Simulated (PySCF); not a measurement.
# C₇H₈O₂S: NMR shifts in solvents, part 2 of 2

PySCF 2.14.0. Atoms count from 0. The steps go on from the part before.

### Step 5. NMR shieldings: PBE0/pcSseg-1 in chloroform

Job settings and geometry (Å):

```
{"job": {"kind": "nmr", "xc": "PBE0", "basis": "pcSseg-1", "solvent": "chloroform", "pop": false}, "charge": 0, "multiplicity": 1}
C      2.469352     0.877581     0.670770
S      1.720277    -0.733347     0.497477
O      2.374720    -1.392909    -0.629175
O      1.692086    -1.342187     1.825221
C      0.038372    -0.378768     0.020057
C     -0.256078    -0.166749    -1.325633
C     -1.571548     0.111038    -1.688230
C     -2.569785     0.157785    -0.713772
C     -2.261726    -0.078115     0.626203
C     -0.948008    -0.350282     1.002281
H      1.943136     1.441082     1.450797
H      3.507047     0.675694     0.970796
H      2.442250     1.396702    -0.295013
H      0.539095    -0.241297    -2.070749
H     -1.822178     0.280520    -2.737828
H     -3.601302     0.371083    -1.003859
H     -3.050131    -0.058160     1.381923
H     -0.675121    -0.560088     2.038690
```

Level: GIAO PBE0/pcSseg-1 NMR shielding, non-relativistic, IEF-PCM chloroform.

The program printed:

```text
coarse grid: 16360 points
cycle   1  E = -819.1488973709  dE =  2.225e+00  |g| = 1.128e+00  |ddm| = 4.348e+00
cycle   2  E = -818.6047693893  dE =  5.441e-01  |g| = 2.056e+00  |ddm| = 3.194e+00
cycle   3  E = -819.3742300603  dE = -7.695e-01  |g| = 1.796e-01  |ddm| = 2.353e+00
cycle   4  E = -819.3811670586  dE = -6.937e-03  |g| = 7.813e-02  |ddm| = 2.557e-01
cycle   5  E = -819.3825829542  dE = -1.416e-03  |g| = 2.595e-02  |ddm| = 8.607e-02
cycle   6  E = -819.3827568767  dE = -1.739e-04  |g| = 4.326e-03  |ddm| = 2.459e-02
cycle   7  E = -819.3827614488  dE = -4.572e-06  |g| = 1.273e-03  |ddm| = 5.559e-03
final grid: 155600 points
cycle   8  E = -819.4658340390  dE = -2.675e-05  |g| = 1.224e-02  |ddm| = 4.983e-02
cycle   9  E = -819.4658039586  dE =  3.008e-05  |g| = 1.740e-02  |ddm| = 2.980e-02
cycle  10  E = -819.4658657561  dE = -6.180e-05  |g| = 2.523e-03  |ddm| = 1.830e-02
cycle  11  E = -819.4658669591  dE = -1.203e-06  |g| = 2.506e-04  |ddm| = 2.284e-03
cycle  12  E = -819.4658669682  dE = -9.017e-09  |g| = 1.618e-04  |ddm| = 3.849e-04
cycle  13  E = -819.4658669751  dE = -6.931e-09  |g| = 2.997e-05  |ddm| = 1.727e-04
cycle  14  E = -819.4658669753  dE = -2.121e-10  |g| = 5.335e-06  |ddm| = 3.269e-05
converged SCF energy = -819.4658669753

GIAO shielding tensors (ppm)
atom      isotropic    diamagn.    paramagn.     s11        s22        s33       span
  0 C      134.520     255.104    -120.584    105.965    115.895    181.699     75.734
  1 S      198.551    1052.064    -853.512     33.282    200.290    362.082    328.800
  2 O      136.739     400.902    -264.164     79.734    130.162    200.320    120.586
  3 O      141.832     401.146    -259.315     84.291    136.145    205.059    120.768
  4 C       37.196     273.369    -236.173    -41.647     22.454    130.782    172.430
  5 C       50.945     251.603    -200.658    -51.457     25.162    179.130    230.586
  6 C       49.095     254.817    -205.722    -59.411     29.575    177.122    236.534
  7 C       44.168     254.435    -210.267    -68.548     23.233    177.820    246.368
  8 C       49.355     254.789    -205.434    -58.582     29.470    177.176    235.758
  9 C       50.940     251.215    -200.276    -51.700     24.597    179.923    231.624
 10 H       28.626      30.642      -2.016     25.106     27.475     33.296      8.190
 11 H       28.058      25.650       2.408     25.027     25.936     33.212      8.184
 12 H       28.501      30.703      -2.202     24.763     27.595     33.144      8.382
 13 H       23.142      33.226     -10.084     18.827     22.079     28.519      9.692
 14 H       23.379      29.998      -6.619     19.657     24.056     26.424      6.767
 15 H       23.303      29.062      -5.758     19.903     23.872     26.135      6.232
 16 H       23.385      29.898      -6.513     19.619     24.124     26.412      6.793
 17 H       23.092      33.338     -10.246     18.596     22.064     28.616     10.020
```

Wall time 40 s (1 thread of Intel Xeon Platinum 8488C, shared host); peak memory 1.2 GiB.

This run: δ C4 148.0, C7 141.0, C6 135.9, C5 134.2, H13 8.13, H15 7.94 ppm (means over like atoms).

### Step 6. NMR shieldings: WP04/pcSseg-1 in chloroform

The job, as its differences from that of step 5:

```diff
@@ -1,2 +1,2 @@
-{"job": {"kind": "nmr", "xc": "PBE0", "basis": "pcSseg-1", "solvent": "chloroform", "pop": false}, "charge": 0, "multiplicity": 1}
+{"job": {"kind": "nmr", "xc": "WP04", "basis": "pcSseg-1", "solvent": "chloroform", "pop": false}, "charge": 0, "multiplicity": 1}
 C      2.469352     0.877581     0.670770
```

Method: GIAO WP04/pcSseg-1 NMR shielding, non-relativistic, IEF-PCM chloroform.

The program printed:

```text
coarse grid: 16360 points
cycle   1  E = -832.9715450052  dE =  2.098e+00  |g| = 1.557e+00  |ddm| = 4.474e+00
cycle   2  E = -831.5761138718  dE =  1.395e+00  |g| = 3.077e+00  |ddm| = 4.571e+00
cycle   3  E = -833.3623226336  dE = -1.786e+00  |g| = 4.138e-01  |ddm| = 3.803e+00
cycle   4  E = -833.3987312827  dE = -3.641e-02  |g| = 1.831e-01  |ddm| = 5.856e-01
cycle   5  E = -833.4061114973  dE = -7.380e-03  |g| = 7.712e-02  |ddm| = 2.103e-01
cycle   6  E = -833.4076293969  dE = -1.518e-03  |g| = 1.519e-02  |ddm| = 7.317e-02
cycle   7  E = -833.4076842078  dE = -5.481e-05  |g| = 4.427e-03  |ddm| = 1.713e-02
cycle   8  E = -833.4076886206  dE = -4.413e-06  |g| = 8.657e-04  |ddm| = 4.466e-03
final grid: 155600 points
cycle   9  E = -833.5266328107  dE = -5.122e-05  |g| = 1.106e-02  |ddm| = 6.234e-02
cycle  10  E = -833.5265896188  dE =  4.319e-05  |g| = 1.830e-02  |ddm| = 2.691e-02
cycle  11  E = -833.5266588989  dE = -6.928e-05  |g| = 3.002e-03  |ddm| = 1.813e-02
cycle  12  E = -833.5266606693  dE = -1.770e-06  |g| = 3.733e-04  |ddm| = 2.585e-03
cycle  13  E = -833.5266606865  dE = -1.721e-08  |g| = 2.670e-04  |ddm| = 6.057e-04
cycle  14  E = -833.5266607051  dE = -1.863e-08  |g| = 5.539e-05  |ddm| = 2.786e-04
cycle  15  E = -833.5266607058  dE = -6.623e-10  |g| = 1.755e-05  |ddm| = 6.148e-05
converged SCF energy = -833.5266607058

GIAO shielding tensors (ppm)
atom      isotropic    diamagn.    paramagn.     s11        s22        s33       span
  0 C      121.737     255.171    -133.434     93.300    102.865    169.047     75.747
  1 S      164.790    1056.236    -891.447     -3.652    167.919    330.102    333.754
  2 O      131.670     403.084    -271.414     83.725    122.969    188.316    104.591
  3 O      136.452     403.322    -266.870     87.531    128.779    193.046    105.515
  4 C       23.852     273.471    -249.619    -52.575      9.393    114.740    167.314
  5 C       38.995     253.530    -214.535    -63.136     14.609    165.512    228.648
  6 C       37.622     255.675    -218.054    -70.581     19.929    163.516    234.096
  7 C       32.707     254.538    -221.831    -79.720     13.462    164.379    244.098
  8 C       37.846     255.601    -217.755    -69.840     19.814    163.564    233.404
  9 C       38.980     253.015    -214.035    -63.495     14.055    166.379    229.874
 10 H       28.883      31.620      -2.737     25.631     27.783     33.235      7.604
 11 H       28.344      24.988       3.356     25.542     26.339     33.152      7.610
 12 H       28.769      31.662      -2.893     25.299     27.917     33.092      7.792
 13 H       23.751      34.489     -10.738     19.581     22.502     29.169      9.589
 14 H       24.016      30.354      -6.338     20.452     24.463     27.134      6.682
 15 H       23.938      29.032      -5.094     20.656     24.280     26.879      6.223
 16 H       24.019      30.212      -6.193     20.417     24.519     27.123      6.707
 17 H       23.685      34.501     -10.816     19.332     22.465     29.258      9.926
```

It took 41 s on 1 thread of Intel Xeon Platinum 8488C, shared host; peak memory 1.2 GiB.

This run: δ C4 149.3, C7 140.4, C6 135.4, C5 134.1, H13 7.83, H15 7.61 ppm (means over like atoms).

### Step 7. NMR shieldings: wB97X-D/pcSseg-1 in chloroform

The job, as its differences from that of step 6:

```diff
@@ -1,2 +1,2 @@
-{"job": {"kind": "nmr", "xc": "WP04", "basis": "pcSseg-1", "solvent": "chloroform", "pop": false}, "charge": 0, "multiplicity": 1}
+{"job": {"kind": "nmr", "xc": "wB97X-D", "basis": "pcSseg-1", "solvent": "chloroform", "pop": false}, "charge": 0, "multiplicity": 1}
 C      2.469352     0.877581     0.670770
```

Level: GIAO wB97X-D/pcSseg-1 NMR shielding, non-relativistic, IEF-PCM chloroform.

The program printed:

```text
coarse grid: 16360 points
cycle   1  E = -819.5780494645  dE =  2.628e+00  |g| = 1.196e+00  |ddm| = 4.282e+00
cycle   2  E = -819.3358520096  dE =  2.422e-01  |g| = 1.719e+00  |ddm| = 2.597e+00
cycle   3  E = -819.8468636959  dE = -5.110e-01  |g| = 7.417e-02  |ddm| = 1.571e+00
cycle   4  E = -819.8479082673  dE = -1.045e-03  |g| = 4.698e-02  |ddm| = 1.178e-01
cycle   5  E = -819.8484475207  dE = -5.393e-04  |g| = 7.813e-03  |ddm| = 5.283e-02
cycle   6  E = -819.8484638625  dE = -1.634e-05  |g| = 3.011e-03  |ddm| = 1.177e-02
cycle   7  E = -819.8484665002  dE = -2.638e-06  |g| = 6.590e-04  |ddm| = 3.645e-03
final grid: 155600 points
cycle   8  E = -819.9339851756  dE = -1.853e-04  |g| = 4.611e-03  |ddm| = 5.548e-02
cycle   9  E = -819.9339868976  dE = -1.722e-06  |g| = 4.275e-03  |ddm| = 9.271e-03
cycle  10  E = -819.9339900986  dE = -3.201e-06  |g| = 1.017e-03  |ddm| = 4.102e-03
cycle  11  E = -819.9339902750  dE = -1.764e-07  |g| = 3.269e-04  |ddm| = 1.275e-03
cycle  12  E = -819.9339902996  dE = -2.461e-08  |g| = 8.249e-05  |ddm| = 4.297e-04
cycle  13  E = -819.9339903016  dE = -1.957e-09  |g| = 2.237e-05  |ddm| = 1.324e-04
cycle  14  E = -819.9339903018  dE = -1.833e-10  |g| = 1.108e-05  |ddm| = 4.999e-05
converged SCF energy = -819.9339903018

GIAO shielding tensors (ppm)
atom      isotropic    diamagn.    paramagn.     s11        s22        s33       span
  0 C      133.614     255.021    -121.407    104.623    115.002    181.218     76.595
  1 S      193.843    1052.437    -858.594     28.348    196.200    356.979    328.631
  2 O      140.175     401.568    -261.393     83.796    132.263    204.468    120.672
  3 O      145.249     401.792    -256.543     88.372    137.863    209.512    121.140
  4 C       35.919     274.019    -238.099    -44.696     22.135    130.319    175.015
  5 C       49.569     252.575    -203.006    -55.102     24.532    179.276    234.379
  6 C       48.335     255.368    -207.033    -62.050     29.446    177.610    239.660
  7 C       42.820     255.065    -212.246    -72.138     22.545    178.052    250.190
  8 C       48.590     255.346    -206.756    -61.248     29.361    177.657    238.906
  9 C       49.535     252.157    -202.622    -55.329     23.921    180.015    235.344
 10 H       28.747      30.867      -2.119     25.264     27.585     33.393      8.130
 11 H       28.138      25.567       2.571     25.109     26.001     33.304      8.195
 12 H       28.621      30.920      -2.299     24.923     27.703     33.237      8.314
 13 H       23.229      33.443     -10.215     18.953     22.124     28.610      9.657
 14 H       23.492      30.046      -6.553     19.797     24.149     26.532      6.735
 15 H       23.393      29.024      -5.631     20.032     23.919     26.229      6.197
 16 H       23.500      29.939      -6.440     19.762     24.218     26.519      6.758
 17 H       23.174      33.543     -10.369     18.713     22.104     28.707      9.994
```

Run time: 51 s. Hardware: 1 thread of Intel Xeon Platinum 8488C, shared host; peak memory 1.2 GiB.

In short: δ C4 149.4, C7 142.5, C6 136.8, C5 135.7, H13 8.16, H15 7.97 ppm (means over like atoms).

### Step 8. Comparing the runs: NMR shifts

Shifts (ppm) of some atoms, chosen among heavy atoms and hydrogens apart, means over like atoms, with basis size and wall time:

| run | C7 | C5 | C0 | H15 | H14 | S1 | O2 | functions | time |
| --- | --- | --- | --- | --- | --- | --- | --- | --- | --- |
| PBE0/pcSseg-1 in acetonitrile | 141.9 | 134.5 | 51.2 | 8.04 | 7.95 | 299 | 199.7 | 217 | 42 s |
| PBE0/pcSseg-1 in benzene | 140.1 | 134.0 | 50.1 | 7.85 | 7.78 | 295 | 203.7 | 217 | 40 s |
| PBE0/pcSseg-1 in chloroform | 141.0 | 134.2 | 50.6 | 7.94 | 7.86 | 297 | 201.7 | 217 | 40 s |
| WP04/pcSseg-1 in chloroform | 140.4 | 134.1 | 51.4 | 7.61 | 7.53 | 297 | 190.8 | 217 | 41 s |
| wB97X-D/pcSseg-1 in chloroform | 142.5 | 135.7 | 51.7 | 7.97 | 7.86 | 300 | 196.9 | 217 | 51 s |

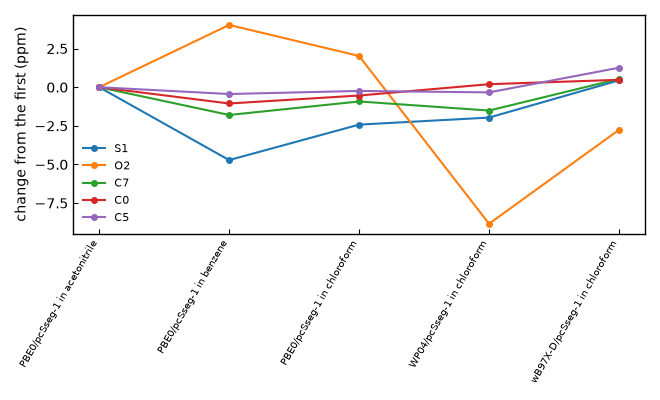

How five of the tabulated atoms move from run to run.

### Step 9. What came out

What follows sums up all 2 parts.

| quantity | value |
| --- | --- |
| point group | C1 |
| rotational constants (main isotopes) | 2.52, 0.83, 0.72 GHz |
| 13C shifts against TMS (PBE0/pcSseg-1, acetonitrile, means over atoms taken as alike) | 147.9, 141.9, 136.6, 134.5, 51.2 ppm |
| 1H shifts against TMS (PBE0/pcSseg-1, acetonitrile, means over atoms taken as alike) | 8.14, 8.04, 7.95, 2.95 ppm |
| 33S shifts against CS2 (PBE0/pcSseg-1, acetonitrile) | 299 ppm |
| 17O shifts against H2O (PBE0/pcSseg-1, acetonitrile, means over atoms taken as alike) | 199.7 ppm |
| range of the shift of S1 (PBE0/pcSseg-1 runs) | 295 to 299 ppm |

What this shows: The optimisation took 12 steps and gained 0.219 eV; among the close pairs (by a distance rule), C0–H11 changed most, from 1.065 to 1.099 Å. No frequency check was run at this level, so the end point may be a saddle. At PBE0/pcSseg-1: Shielding is most anisotropic at S1 (span 319 ppm, paramagnetic term -856 ppm). NICS(1)zz of -29 ppm above the planar ring from C4 marks a diatropic (aromatic) ring current. At one level, PBE0/pcSseg-1: In ppm, S1 moves most: its shift spreads over 5 ppm, from 295 (PBE0/pcSseg-1 in benzene) to 299 (PBE0/pcSseg-1 in acetonitrile).
